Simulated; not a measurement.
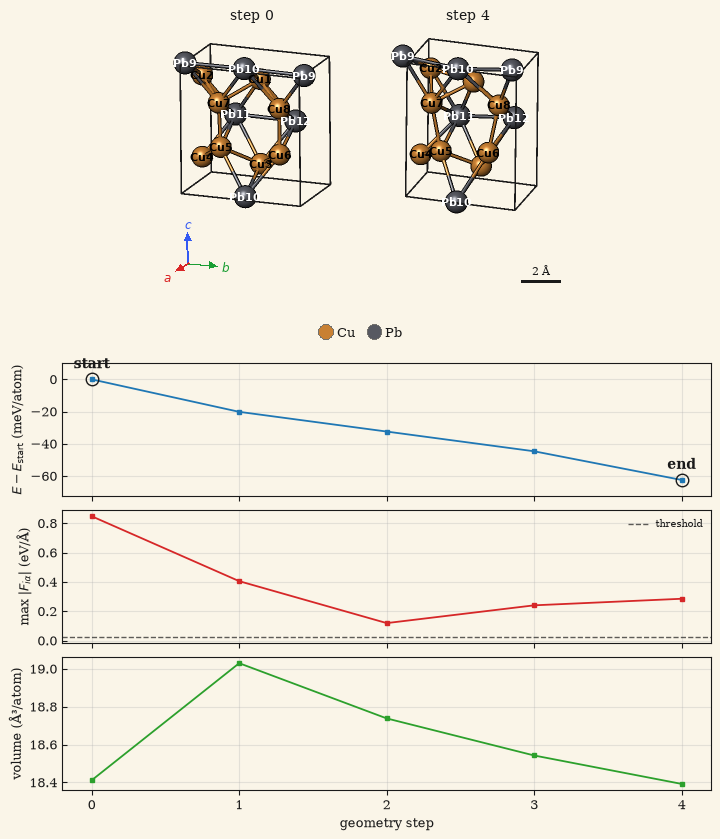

First and last geometry of a relaxation of solid Cu₂Pb (a generated structure, set up in P1) (coarse preliminary run), with the history of the run. The picture is a ball-and-stick view of the cell of the calculation, seen slightly off an axis.

Computed with DFT PBE, scalar-relativistic, plane waves, PAW.

Input
```yaml
crystal:
  lattice:
    - [0.0508129154, 0.0606560554, 4.8648062209]
    - [6.5787150992, -0.054456356, 0.0674708377]
    - [-0.0586689805, 6.9057797559, 0.0867713028]
  atoms:
    - { symbol: Cu, position: [0.3318531476, 0.4995154594, 0.8305308349] }
    - { symbol: Cu, position: [0.3120044779, 0.0101541697, 0.8129283672] }
    - { symbol: Cu, position: [0.346612692, 0.5042603963, 0.1726643118] }
    - { symbol: Cu, position: [0.3258631102, 0.007130243, 0.1749543583] }
    - { symbol: Cu, position: [0.6694784812, 0.2511342937, 0.331640258] }
    - { symbol: Cu, position: [0.6659733716, 0.7444075446, 0.3218464301] }
    - { symbol: Cu, position: [0.6778722256, 0.2377051327, 0.6782119216] }
    - { symbol: Cu, position: [0.6706251193, 0.7464763041, 0.6820801998] }
    - { symbol: Pb, position: [0.8389646996, -0.0003017518, -0.0064220261] }
    - { symbol: Pb, position: [0.8521064371, 0.5006792615, 0.000556493] }
    - { symbol: Pb, position: [0.1595883439, 0.2481974308, 0.5036028746] }
    - { symbol: Pb, position: [0.1490578939, 0.750641516, 0.4974059768] }
basis:
  ecutwfc: 420
kpoints:
  mp_grid: { grid: [4, 4, 4] }
hamiltonian:
  xc: pbe
scf:
  occupations: { method: gaussian, width: 0.2 }
  lower_state_search: "off"
output:
  forces: true
  stress: true
  eigenvalues: true
relax:
  adjacent_minimum: "off"
  f_tol: 0.025
  max_steps: 60
  cell: { stress_tol: 0.25 }
```

Launched with:
```bash
dft run input.yaml --threads 1 --pin off --max-ram 2560MiB --backend cpu --events-out ev --progress --plain --runs-dir out
```

**Read the history and describe the run.**

The run was cut off at its time limit before the relaxation converged, so the last structure is only a point on the way. After 4 geometry steps the energy has fallen by 62.4 meV per atom. The largest force component goes from 0.85 to 0.29 eV/Å. Pressure: 2.94 GPa at the start and 0.26 GPa at the end. The atom that moves furthest relative to the cell is Cu2 (0.51 Å along [0 2 1]). By element the largest moves are Cu 0.51 Å, Pb 0.45 Å. The volume changes by −0.1 %, with a 4.865 → 5.010 Å (+3.0 %), b 6.579 → 6.320 Å (−3.9 %), c 6.907 → 7.158 Å (+3.6 %), α 91.0° → 89.5°, β 88.6° → 90.3°, γ 88.8° → 76.9°. Near-neighbour distances that change, for instance: Cu3–Pb9 4.267 → 3.067 Å, Cu6–Pb11 4.239 → 3.097 Å, Cu7–Pb12 4.063 → 2.952 Å, Cu2–Pb10 4.065 → 2.976 Å. New bonds form, among them: Cu1–Cu2 (3.22 → 2.64 Å), Cu7–Cu8 (3.23 → 2.62 Å). The space group stays P1 (No. 1).

| step | E − E(0), meV/atom | largest force component, eV/Å | pressure, GPa | volume, Å³/atom |
| --- | --- | --- | --- | --- |
| 0 | 0.00 | 0.8481 | 2.94 | 18.412 |
| 1 | -20.15 | 0.4056 | 0.07 | 19.030 |
| 2 | -32.39 | 0.1197 | 0.40 | 18.738 |
| 3 | -44.64 | 0.2409 | 0.39 | 18.542 |
| 4 | -62.43 | 0.2856 | 0.26 | 18.392 |

The PBE cell relaxation behind this (12 atoms in its input) was stopped at its time limit after 9.4 min of wall time on one thread of Intel Xeon Platinum 8375C (Ice Lake), with a peak memory of 1 GiB. The host was shared, so the time is rough. The program was a development build.
